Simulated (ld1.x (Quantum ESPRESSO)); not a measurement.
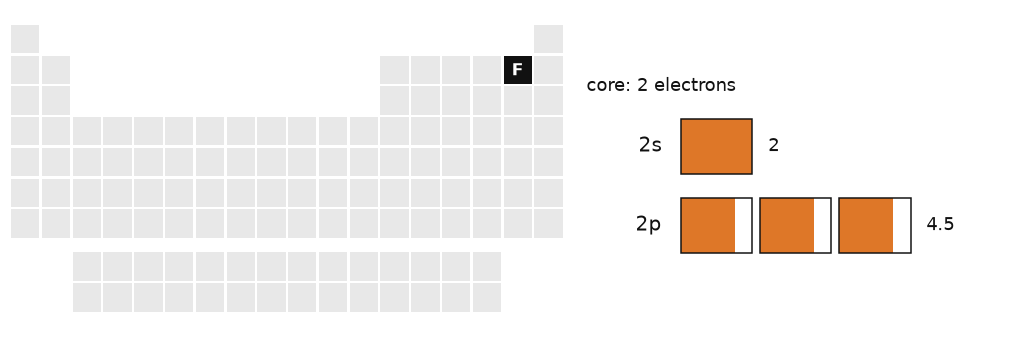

Fig. 1: Left, the place of fluorine in the periodic table; right, the valence shells of the reference configuration: a box for each of the 2l + 1 orbitals, shaded by the share of the shell that is filled, with the electron count at the right.

## Run report: F, pseudopotential generation

System: fluorine (F, Z = 9), core [He], reference valence 2s2 2p4.5 (an ion of charge +0.5), valence charge 7.
Method: ultrasoft potential, PBE, scalar-relativistic, made with ld1.x (Quantum ESPRESSO) 7.5.

### Results in brief

- outcome: generated
- largest excitation error: +250 meV (all-electron minus pseudo) for 2s2 2p1, out of 7 test configurations
- range over which the phases arctan(r u′/u) at the test radius agree within 0.05 rad (a looser test near the poles than one of phase shifts): s: over the whole range computed; p: over the whole range computed; d: over the whole range computed
- hardware: 1 CPU thread, shared host
- wall time: 1.4 s

### Notes

No test for ghost states or cutoffs was run on this potential, so its soundness isn't shown.

### Input
```
 &input
   title='F', zed=9., rel=1, dft='PBE', iswitch=3,
   config='[He] 2s2 2p4.5 3d-2',
   nld=3, rlderiv=1.00, eminld=-5.0, emaxld=5.0, deld=0.02
 /
 &inputp
   pseudotype=3, tm=.true., lloc=-1, rcloc=0.85,
   nlcc=.false.,
   file_pseudopw='F.UPF', file_wfcaegen='ae.wfc', file_wfcncgen='nc.wfc', file_beta='beta', file_chi='chi', file_wfcusgen='us.wfc'
 /
5
2S  1  0   2.00   0.00  0.50  0.60  0.0
2S  1  0   0.00  -2.45  0.50  0.60  0.0
2P  2  1   4.50   0.00  0.65  0.90  0.0
2P  2  1   0.00  -0.40  0.65  0.90  0.0
3D  3  2  -2.00  -0.15  0.60  0.75  0.0
 &test
   configts(1)='2s2 2p4.5'
 /
```

### Input of the test run
```
 &input
   title='F', zed=9., rel=1, dft='PBE', iswitch=2,
   config='[He] 2s2 2p4.5 3d-2'
 /
 &test
   file_pseudo='F.UPF', nconf=8,
   configts(1)='2s2 2p4.5',
   configts(2)='2s2 2p5',
   configts(3)='2s2 2p4',
   configts(4)='2s2 2p3',
   configts(5)='2s2 2p5.3',
   configts(6)='2s1 2p5',
   configts(7)='2s1 2p6',
   configts(8)='2s2 2p1'
 /
```

Run as:
```bash
ld1.x < F.in > F.out
```

### Output
```
     Program LD1 v.7.5

     !!!!!!!!!!!!!!!!!!! WARNING !!!!!!!!!!!!!!!!!!!!!!!
     Message from routine ld1_readin:
     US requires at least two energies per channel 3D
     !!!!!!!!!!!!!!!!!!!!!!!!!!!!!!!!!!!!!!!!!!!!!!!!!!!
     --------------------------- All-electron run ----------------------------

     F
     scalar relativistic calculation

     atomic number is  9.00
     dft =PBE   lsd =0 sic =0 latt =0  beta=0.20 tr2=1.0E-14
     Exchange-correlation= PBE
                           (   1   4   3   4   0   0   0)
     mesh =1105 r(mesh) =  99.76081 a.u. xmin = -7.00 dx = 0.01250
     1 Ry =  13.60569312 eV, c = 137.03599908

     n l     nl                  e(Ry)          e(Ha)          e(eV)
     1 0     1S 1( 2.00)       -49.4671       -24.7336      -673.0345
     2 0     2S 1( 2.00)        -2.8081        -1.4041       -38.2067
     2 1     2P 1( 4.50)        -1.4136        -0.7068       -19.2324

     final scf error:  6.1E-15 reached in  24 iterations

     Etot =    -198.934914 Ry,     -99.467457 Ha,   -2706.647396 eV

     Ekin =     198.797516 Ry,      99.398758 Ha,    2704.777992 eV
     Encl =    -471.498042 Ry,    -235.749021 Ha,   -6415.057665 eV
     Eh   =      93.720607 Ry,      46.860303 Ha,    1275.133813 eV
     Exc  =     -19.954995 Ry,      -9.977497 Ha,    -271.501536 eV

     normalization and overlap integrals

     s(1S/1S) =  1.000000  <r> =   0.1763  <r2> =    0.0420  r(max) =   0.1139
     s(2S/2S) =  1.000000  <r> =   0.9830  <r2> =    1.1713  r(max) =   0.7617
     s(2P/2P) =  1.000000  <r> =   1.0380  <r2> =    1.4106  r(max) =   0.6979

     ------------------------ End of All-electron run ------------------------

     --------------------- Generating US pseudopotential ---------------------

      Generating local potential from pseudized AE potential:
      Matching radius rcloc =   0.8500

      Local pseudo, rcloc= 0.842 Estimated cut-off energy=    33.96 Ry

      Wfc   2S  rcut= 0.498  Using Troullier-Martins method
      Wfc-us  2S rcutus= 0.593  Estimated cut-off energy=   118.82 Ry

      Wfc   2S  rcut= 0.498  Using Troullier-Martins method
      Wfc-us  2S rcutus= 0.593  Estimated cut-off energy=   119.28 Ry

      Wfc   2P  rcut= 0.656  Using Troullier-Martins method
      Wfc-us  2P rcutus= 0.907  Estimated cut-off energy=    92.94 Ry

      Wfc   2P  rcut= 0.656  Using Troullier-Martins method
      Wfc-us  2P rcutus= 0.907  Estimated cut-off energy=    96.18 Ry

      Wfc   3D  rcut= 0.593  Using Troullier-Martins method
      Wfc-us  3D rcutus= 0.743  Estimated cut-off energy=   184.03 Ry

     ------------------- End of pseudopotential generation -------------------

     --------------------------- All-electron run ----------------------------

     F
     scalar relativistic calculation

     atomic number is  9.00
     dft =PBE   lsd =0 sic =0 latt =0  beta=0.20 tr2=1.0E-14
     Exchange-correlation= PBE
                           (   1   4   3   4   0   0   0)
     mesh =1105 r(mesh) =  99.76081 a.u. xmin = -7.00 dx = 0.01250
     1 Ry =  13.60569312 eV, c = 137.03599908

     n l     nl                  e(Ry)          e(Ha)          e(eV)
     1 0     1S 1( 2.00)       -49.4671       -24.7336      -673.0345
     2 0     2S 1( 2.00)        -2.8081        -1.4041       -38.2067
     2 1     2P 1( 4.50)        -1.4136        -0.7068       -19.2324

     final scf error:  6.1E-15 reached in  24 iterations

     Etot =    -198.934914 Ry,     -99.467457 Ha,   -2706.647396 eV

     Ekin =     198.797516 Ry,      99.398758 Ha,    2704.777992 eV
     Encl =    -471.498042 Ry,    -235.749021 Ha,   -6415.057665 eV
     Eh   =      93.720607 Ry,      46.860303 Ha,    1275.133813 eV
     Exc  =     -19.954995 Ry,      -9.977497 Ha,    -271.501536 eV

     normalization and overlap integrals

     s(1S/1S) =  1.000000  <r> =   0.1763  <r2> =    0.0420  r(max) =   0.1139
     s(2S/2S) =  1.000000  <r> =   0.9830  <r2> =    1.1713  r(max) =   0.7617
     s(2P/2P) =  1.000000  <r> =   1.0380  <r2> =    1.4106  r(max) =   0.6979

     ------------------------ End of All-electron run ------------------------

     Computing logarithmic derivative in   0.99655
     Computing logarithmic derivative in   0.99655
     Computing the partial wave expansion
     R is outside the sphere for l=    0 j= 0.00
     R is outside the sphere for l=    0 j= 0.00
     R is outside the sphere for l=    1 j= 0.00
     R is outside the sphere for l=    1 j= 0.00
     R is outside the sphere for l=    2 j= 0.00

     ---------------------- Testing the pseudopotential ----------------------

     F
     scalar relativistic calculation

     atomic number is  9.00   valence charge is  7.00
     dft =PBE   lsd =0 sic =0 latt =0  beta=0.20 tr2=1.0E-14
     mesh =1105 r(mesh) =  99.76081 xmin = -7.00 dx = 0.01250

     n l     nl             e AE (Ry)        e PS (Ry)    De AE-PS (Ry)
     1 0     2S   1( 2.00)       -2.80814       -2.80819        0.00005
     2 1     2P   1( 4.50)       -1.41356       -1.41358        0.00002

     eps = 9.9E-15  iter =  5

     Etot =    -198.934914 Ry,     -99.467457 Ha,   -2706.647396 eV
     Etotps =   -47.675038 Ry,     -23.837519 Ha,    -648.651936 eV

     Ekin =      29.171272 Ry,      14.585636 Ha,     396.895381 eV
     Encl =    -109.436184 Ry,     -54.718092 Ha,   -1488.955142 eV
     Ehrt =      38.216422 Ry,      19.108211 Ha,     519.960906 eV
     Ecxc =      -8.500812 Ry,      -4.250406 Ha,    -115.659434 eV
     Epseu=       2.874264 Ry,       1.437132 Ha,      39.106353 eV

     ---------------------- End of pseudopotential test ----------------------
```

### Output of the test run (extracts)
```
     ---------------------- Testing the pseudopotential ----------------------

     F
     scalar relativistic calculation

     atomic number is  9.00   valence charge is  7.00
     dft =PBE   lsd =0 sic =0 latt =0  beta=0.20 tr2=1.0E-14
     mesh =1105 r(mesh) =  99.76081 xmin = -7.00 dx = 0.01250

     n l     nl             e AE (Ry)        e PS (Ry)    De AE-PS (Ry)
     1 0     2S   1( 2.00)       -2.80814       -2.80819        0.00005
     2 1     2P   1( 4.50)       -1.41356       -1.41358        0.00002

     eps = 9.9E-15  iter =  5

     Etot =    -198.934914 Ry,     -99.467457 Ha,   -2706.647396 eV
     Etotps =   -47.675038 Ry,     -23.837519 Ha,    -648.651936 eV

     Ekin =      29.171272 Ry,      14.585636 Ha,     396.895381 eV
     Encl =    -109.436184 Ry,     -54.718092 Ha,   -1488.955142 eV
     Ehrt =      38.216422 Ry,      19.108211 Ha,     519.960906 eV
     Ecxc =      -8.500812 Ry,      -4.250406 Ha,    -115.659434 eV
     Epseu=       2.874264 Ry,       1.437132 Ha,      39.106353 eV

     ---------------------- End of pseudopotential test ----------------------

     ---------------------- Testing the pseudopotential ----------------------

     F
     scalar relativistic calculation

     atomic number is  9.00   valence charge is  7.00
     dft =PBE   lsd =0 sic =0 latt =0  beta=0.20 tr2=1.0E-14
     mesh =1105 r(mesh) =  99.76081 xmin = -7.00 dx = 0.01250

     n l     nl             e AE (Ry)        e PS (Ry)    De AE-PS (Ry)
     1 0     2S   1( 2.00)       -2.19758       -2.19731       -0.00027
     2 1     2P   1( 5.00)       -0.81670       -0.81679        0.00009

     eps = 2.0E-15  iter =  9

     Etot =    -199.489330 Ry,     -99.744665 Ha,   -2714.190600 eV
     Etotps =   -48.229530 Ry,     -24.114765 Ha,    -656.196180 eV
     dEtot_ae =      -0.554415 Ry
     dEtot_ps =      -0.554492 Ry,   Delta E=       0.000076 Ry

     Ekin =      29.997439 Ry,      14.998720 Ha,     408.135954 eV
     Encl =    -114.377411 Ry,     -57.188706 Ha,   -1556.183957 eV
     Ehrt =      42.416007 Ry,      21.208004 Ha,     577.099179 eV
     Ecxc =      -8.979815 Ry,      -4.489907 Ha,    -122.176605 eV
     Epseu=       2.714250 Ry,       1.357125 Ha,      36.929249 eV

     ---------------------- End of pseudopotential test ----------------------

     ---------------------- Testing the pseudopotential ----------------------

     F
     scalar relativistic calculation

     atomic number is  9.00   valence charge is  7.00
     dft =PBE   lsd =0 sic =0 latt =0  beta=0.20 tr2=1.0E-14
     mesh =1105 r(mesh) =  99.76081 xmin = -7.00 dx = 0.01250

     n l     nl             e AE (Ry)        e PS (Ry)    De AE-PS (Ry)
     1 0     2S   1( 2.00)       -3.48292       -3.48336        0.00044
     2 1     2P   1( 4.00)       -2.08065       -2.08045       -0.00021

     eps = 5.0E-16  iter = 11

     Etot =    -198.064175 Ry,     -99.032088 Ha,   -2694.800384 eV
     Etotps =   -46.804285 Ry,     -23.402143 Ha,    -636.804744 eV
     dEtot_ae =       0.870739 Ry
     dEtot_ps =       0.870753 Ry,   Delta E=      -0.000013 Ry

     Ekin =      28.020166 Ry,      14.010083 Ha,     381.233780 eV
     Encl =    -103.801604 Ry,     -51.900802 Ha,   -1412.292775 eV
     Ehrt =      33.868450 Ry,      16.934225 Ha,     460.803735 eV
     Ecxc =      -7.955337 Ry,      -3.977668 Ha,    -108.237870 eV
     Epseu=       3.064040 Ry,       1.532020 Ha,      41.688386 eV

     ---------------------- End of pseudopotential test ----------------------

     ---------------------- Testing the pseudopotential ----------------------

     F
     scalar relativistic calculation

     atomic number is  9.00   valence charge is  7.00
     dft =PBE   lsd =0 sic =0 latt =0  beta=0.20 tr2=1.0E-14
     mesh =1105 r(mesh) =  99.76081 xmin = -7.00 dx = 0.01250

     n l     nl             e AE (Ry)        e PS (Ry)    De AE-PS (Ry)
     1 0     2S   1( 2.00)       -4.99731       -4.99856        0.00125
     2 1     2P   1( 3.00)       -3.60167       -3.59992       -0.00175

     eps = 5.4E-15  iter = 13

     Etot =    -195.242940 Ry,     -97.621470 Ha,   -2656.415526 eV
     Etotps =   -43.983717 Ry,     -21.991858 Ha,    -598.428950 eV
     dEtot_ae =       3.691974 Ry
     dEtot_ps =       3.691321 Ry,   Delta E=       0.000653 Ry

     Ekin =      24.719802 Ry,      12.359901 Ha,     336.330036 eV
     Encl =     -90.656954 Ry,     -45.328477 Ha,   -1233.450696 eV
     Ehrt =      25.160074 Ry,      12.580037 Ha,     342.320247 eV
     Ecxc =      -6.704987 Ry,      -3.352494 Ha,     -91.226000 eV
     Epseu=       3.498349 Ry,       1.749175 Ha,      47.597464 eV

     ---------------------- End of pseudopotential test ----------------------

     ---------------------- Testing the pseudopotential ----------------------

     F
     scalar relativistic calculation

     atomic number is  9.00   valence charge is  7.00
     dft =PBE   lsd =0 sic =0 latt =0  beta=0.20 tr2=1.0E-14
     mesh =1105 r(mesh) =  99.76081 xmin = -7.00 dx = 0.01250

     n l     nl             e AE (Ry)        e PS (Ry)    De AE-PS (Ry)
     1 0     2S   1( 2.00)       -1.86725       -1.86682       -0.00043
     2 1     2P   1( 5.30)       -0.49676       -0.49686        0.00010

     eps = 5.9E-15  iter = 12

     Etot =    -199.685554 Ry,     -99.842777 Ha,   -2716.860368 eV
     Etotps =   -48.425802 Ry,     -24.212901 Ha,    -658.866606 eV
     dEtot_ae =      -0.750640 Ry
     dEtot_ps =      -0.750764 Ry,   Delta E=       0.000125 Ry

     Ekin =      30.339937 Ry,      15.169969 Ha,     412.795874 eV
     Encl =    -116.972738 Ry,     -58.486369 Ha,   -1591.495183 eV
     Ehrt =      44.799998 Ry,      22.399999 Ha,     609.535024 eV
     Ecxc =      -9.229302 Ry,      -4.614651 Ha,    -125.571045 eV
     Epseu=       2.636303 Ry,       1.318151 Ha,      35.868724 eV

     ---------------------- End of pseudopotential test ----------------------

     ---------------------- Testing the pseudopotential ----------------------

     F
     scalar relativistic calculation

     atomic number is  9.00   valence charge is  7.00
     dft =PBE   lsd =0 sic =0 latt =0  beta=0.20 tr2=1.0E-14
     mesh =1105 r(mesh) =  99.76081 xmin = -7.00 dx = 0.01250

     n l     nl             e AE (Ry)        e PS (Ry)    De AE-PS (Ry)
     1 0     2S   1( 1.00)       -3.49542       -3.49289       -0.00253
     2 1     2P   1( 5.00)       -2.08974       -2.09035        0.00061

     eps = 1.3E-15  iter =  8

     Etot =    -196.660171 Ry,     -98.330085 Ha,   -2675.697932 eV
     Etotps =   -45.401747 Ry,     -22.700873 Ha,    -617.722233 eV
     dEtot_ae =       2.274744 Ry
     dEtot_ps =       2.273291 Ry,   Delta E=       0.001452 Ry

     Ekin =      31.400956 Ry,      15.700478 Ha,     427.231775 eV
     Encl =    -104.189866 Ry,     -52.094933 Ha,   -1417.575342 eV
     Ehrt =      33.803937 Ry,      16.901968 Ha,     459.925990 eV
     Ecxc =      -7.942941 Ry,      -3.971471 Ha,    -108.069220 eV
     Epseu=       1.526167 Ry,       0.763084 Ha,      20.764564 eV

     ---------------------- End of pseudopotential test ----------------------

     ---------------------- Testing the pseudopotential ----------------------

     F
     scalar relativistic calculation

     atomic number is  9.00   valence charge is  7.00
     dft =PBE   lsd =0 sic =0 latt =0  beta=0.20 tr2=1.0E-14
     mesh =1105 r(mesh) =  99.76081 xmin = -7.00 dx = 0.01250

     n l     nl             e AE (Ry)        e PS (Ry)    De AE-PS (Ry)
     1 0     2S   1( 1.00)       -2.23280       -2.22994       -0.00286
     2 1     2P   1( 6.00)       -0.84819       -0.84857        0.00038

     eps = 3.1E-15  iter = 14

     Etot =    -198.106554 Ry,     -99.053277 Ha,   -2695.376983 eV
     Etotps =   -46.848717 Ry,     -23.424358 Ha,    -637.409260 eV
     dEtot_ae =       0.828360 Ry
     dEtot_ps =       0.826321 Ry,   Delta E=       0.002039 Ry

     Ekin =      33.090179 Ry,      16.545089 Ha,     450.214815 eV
     Encl =    -114.459943 Ry,     -57.229972 Ha,   -1557.306865 eV
     Ehrt =      42.178233 Ry,      21.089117 Ha,     573.864096 eV
     Ecxc =      -8.937633 Ry,      -4.468816 Ha,    -121.602691 eV
     Epseu=       1.280448 Ry,       0.640224 Ha,      17.421385 eV

     ---------------------- End of pseudopotential test ----------------------

     ---------------------- Testing the pseudopotential ----------------------

     F
     scalar relativistic calculation

     atomic number is  9.00   valence charge is  7.00
     dft =PBE   lsd =0 sic =0 latt =0  beta=0.20 tr2=1.0E-14
     mesh =1105 r(mesh) =  99.76081 xmin = -7.00 dx = 0.01250

     n l     nl             e AE (Ry)        e PS (Ry)    De AE-PS (Ry)
     1 0     2S   1( 2.00)       -8.57765       -8.57453       -0.00312
     2 1     2P   1( 1.00)       -7.29740       -7.27327       -0.02413  !

     eps = 1.7E-15  iter =  9

     Etot =    -184.479831 Ry,     -92.239915 Ha,   -2509.975963 eV
     Etotps =   -33.238340 Ry,     -16.619170 Ha,    -452.230649 eV
     dEtot_ae =      14.455084 Ry
     dEtot_ps =      14.436698 Ry,   Delta E=       0.018385 Ry

     Ekin =      14.061302 Ry,       7.030651 Ha,     191.313760 eV
     Encl =     -57.737398 Ry,     -28.868699 Ha,    -785.557316 eV
     Ehrt =       9.916476 Ry,       4.958238 Ha,     134.920524 eV
     Ecxc =      -3.797147 Ry,      -1.898573 Ha,     -51.662813 eV
     Epseu=       4.318427 Ry,       2.159214 Ha,      58.755197 eV

     ---------------------- End of pseudopotential test ----------------------
```

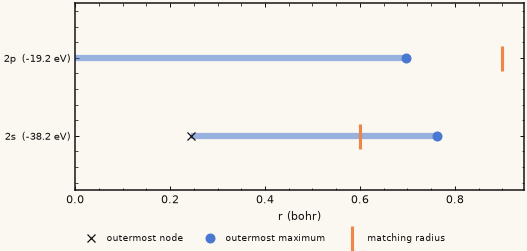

Fig. 2: Outer shells of the all-electron reference atom: each bar runs from the outermost node (or the nucleus) to the outermost maximum of u(r); the tick is the radius chosen for the pseudo-wave. Shells without a tick have no pseudo-wave of their own. Levels, nodes and maxima are from ld1.x, scalar-relativistic.

- Radii against the shells: 2s: 0.60 bohr, between node and maximum; 2p: 0.90 bohr, outside the maximum. No test for ghost states or cutoffs was run on this potential, so its soundness isn't shown.

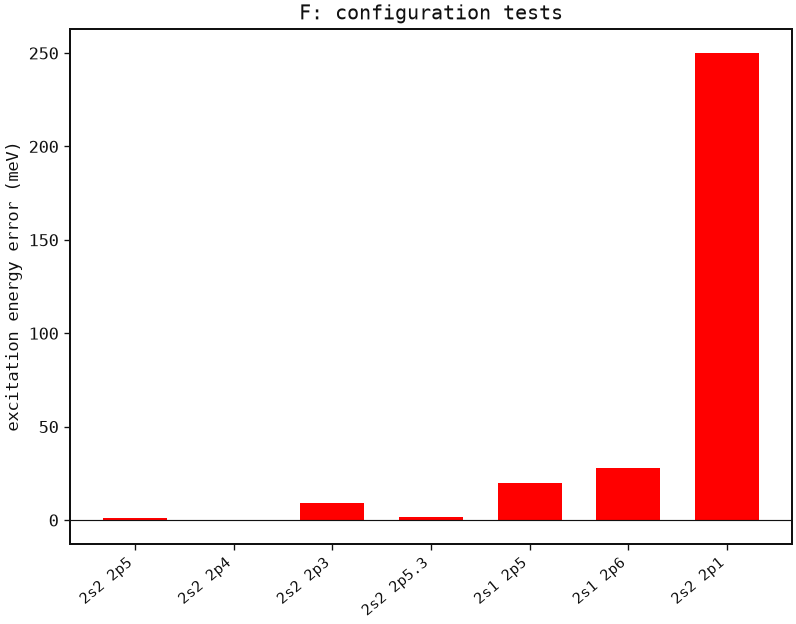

Fig. 3: Errors, all-electron minus pseudo, of the energies of valence configurations relative to the unpolarised reference 2s2 2p4.5.

- Worst configuration: 2s2 2p1 (charge +4): the error is +250 meV on an all-electron energy of +196.67 eV relative to the reference, or 0.13 %.
- Configurations within 10 meV and within 50 meV: 4 and 6 of 7.
- Errors in meV: 2s2 2p5: +1.0; 2s2 2p4: -0.2; 2s2 2p3: +8.9; 2s2 2p5.3: +1.7; 2s1 2p5: +20; 2s1 2p6: +28; 2s2 2p1: +250.

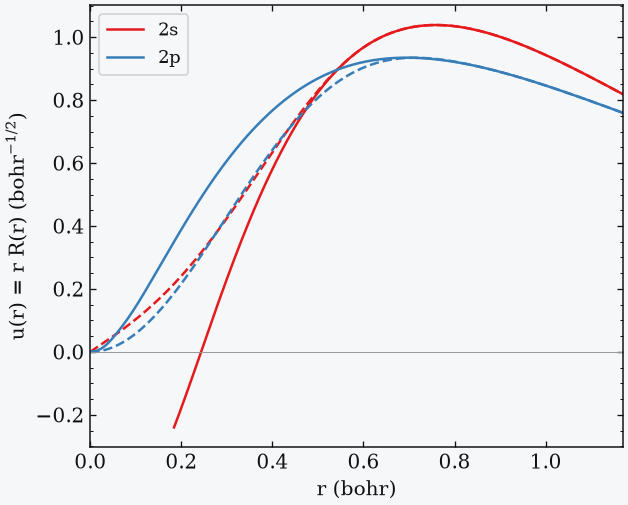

Fig. 4: Partial waves u(r) = r R(r), all-electron (solid) and pseudo (dashed). The innermost oscillations of some all-electron curves aren't drawn. Reference configuration 2s2 2p4.5.

- Matching radii: 2s at 0.60 bohr; 2p at 0.90 bohr. The curves merge smoothly, so the plot gives these only roughly.
- Nodes of the pseudo-waves: 2s has no node; 2p has no node.
